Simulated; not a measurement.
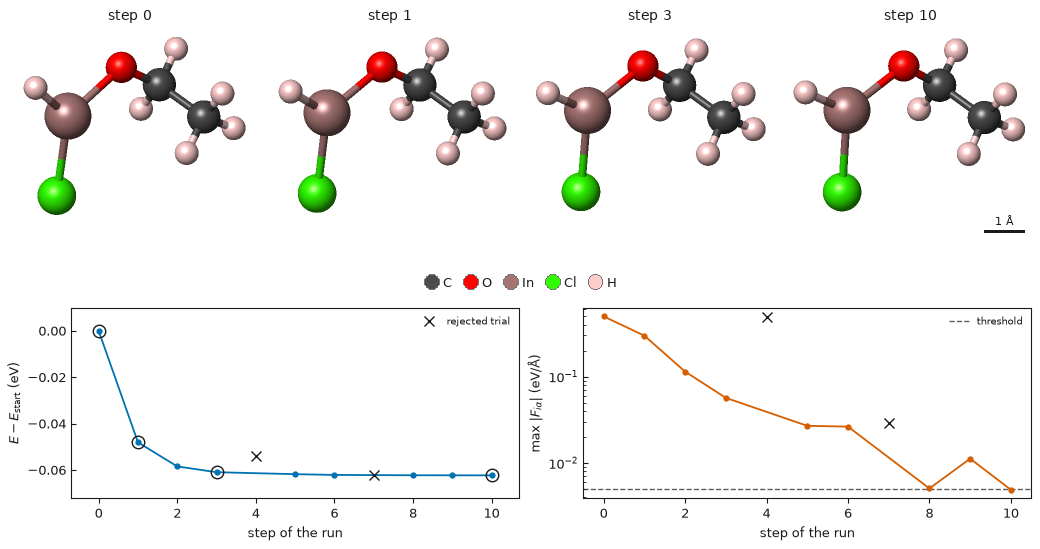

Frames of a relaxation of C2H6ClInO, marked on the history of the run. The picture is a ball-and-stick view, seen at a tilt.

The start comes from GFN2-xTB.

Method: RKS PBE0-D4/def2-TZVP.

Input
```yaml
crystal:
  periodic: [false, false, false]
  atoms:
    - {symbol: C, position_ang: [-0.810830, 0.903910, 0.823640]}
    - {symbol: C, position_ang: [-0.907840, -0.449100, 0.126680]}
    - {symbol: O, position_ang: [0.283470, -1.177070, 0.218230]}
    - {symbol: In, position_ang: [1.888470, -0.724210, -0.852440]}
    - {symbol: Cl, position_ang: [1.501830, 0.653340, -2.651210]}
    - {symbol: H, position_ang: [-0.525970, 0.765130, 1.864460]}
    - {symbol: H, position_ang: [-1.764980, 1.423910, 0.777550]}
    - {symbol: H, position_ang: [-0.043500, 1.510410, 0.328930]}
    - {symbol: H, position_ang: [-1.685590, -1.059540, 0.605190]}
    - {symbol: H, position_ang: [-1.205030, -0.293520, -0.924890]}
    - {symbol: H, position_ang: [3.269990, -1.553260, -0.316140]}
basis:
  gaussian: {orbitals: def2-TZVP}
hamiltonian: {xc: pbe0, dispersion: d4}
relax: {f_tol: 0.005, max_steps: 150}
```

Launched with:
```bash
dft run in.yaml --threads 4 --pin off --events-out ev --progress --plain --max-ram 10444MiB
```

### Describe the path.

The largest move after the best rigid fit is that of H11, 0.28 Å. Largest moves by element: H 0.28 Å, Cl 0.17 Å, In 0.15 Å, O 0.10 Å, C 0.04 Å. Near-neighbour distances that change, for instance: In4–Cl5 2.298 → 2.334 Å, O3–In4 1.982 → 1.965 Å, C1–C2 1.525 → 1.513 Å, C2–O3 1.399 → 1.410 Å. Among the angles between lasting bonds that change: O3–In4–H11 112.1° → 126.1°, Cl5–In4–H11 132.6° → 123.5°, O3–In4–Cl5 115.1° → 110.4°. The energy falls by 0.062 eV in 8 accepted moves (10 points after the start). The largest force component goes from 0.5 to 0.0049 eV/Å. The line search rejected the trial steps at points 4, 7 of the run, counted from 0. From step 0 to 1: H11 moves most (0.17 Å), energy −0.048 eV. From step 1 to 3: Cl5 moves most (0.10 Å), energy −0.013 eV. From step 3 to 10: H11 moves most (0.08 Å), energy −0.001 eV.

```csv
step,"E − E(0), eV","largest force component, eV/Å",note
0,0.0000,0.4973,
1,-0.0481,0.2977,
2,-0.0584,0.1144,
3,-0.0609,0.0568,
4,-0.0541,0.4950,rejected
5,-0.0618,0.0270,
6,-0.0621,0.0264,
7,-0.0621,0.0288,rejected
8,-0.0623,0.0051,
9,-0.0623,0.0112,
10,-0.0623,0.0049,
```

Run time: the PBE0-D4/def2-TZVP relaxation behind this (11 atoms in its input) needed 30 s of wall time on 4 threads of Intel Xeon 6975P-C. The host was shared with other jobs. The program was a development build.
